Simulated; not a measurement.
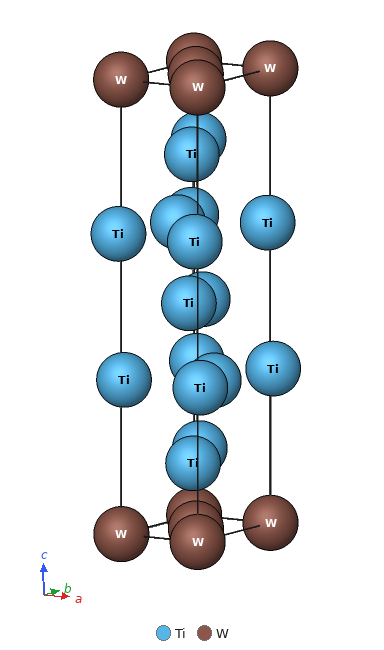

The image is a spheres-only drawing of a crystal, viewed slightly off an axis. The conventional unit cell is drawn as a box.

Ti5W, space group P-1 (No. 2), a = 2.832 Å, b = 5.413 Å, c = 13.632 Å, α = 90.06°, β = 90.79°, γ = 102.93°. The structure comes from a structure type filled with these elements by a generator (whether the compound takes this form wasn't checked). Earlier steps of the study, as a rule a relaxation of our own, may have changed the cell and positions, so they can lie some per cent off the listed ones. The program was used for an electronic-structure calculation on it.

This one geometry was computed with an electronic-structure code (DFT, plane waves, PAW) at three levels of theory: PBE, r2SCAN and PBEsol.

### Which level gives the highest pressure at this volume, and what does that say about its equilibrium volume?

Highest: PBE (0.0 GPa), which points to the largest equilibrium volume. Lowest, with the smallest volume: PBEsol (-5.1 GPa). Levels within 0.5 GPa of each other can't be told apart.

### How does the band gap change with the level of theory?

All levels give a metal.

### Collect the results in a table.

| level | cutoff (eV) | k-mesh of the run's cell | gap (eV) | pressure (GPa) |
| --- | --- | --- | --- | --- |
| PBE | 420 | 14×8×4 | metal | 0.0 |
| r2SCAN | 500 | 14×8×4 | metal | -1.2 |
| PBEsol | 420 | 14×8×4 | metal | -5.1 |

Gaps are taken on the k-mesh, the band path or extra points of each run.

Wall-clock times with 12 atoms in the input: PBEsol single point, 3.4 min; PBE single point, 3.5 min; r2SCAN single point, 5.9 min. They ran on 4 threads of Intel Xeon Platinum 8259CL (Skylake/Cascade Lake). Launch command: `dft run input.yaml --threads 4 --pin off --max-ram 8192MiB --backend cpu --events-out ev --progress --plain --runs-dir out`. This isn't a like-for-like benchmark. The hosts were shared, and the program was a development build.
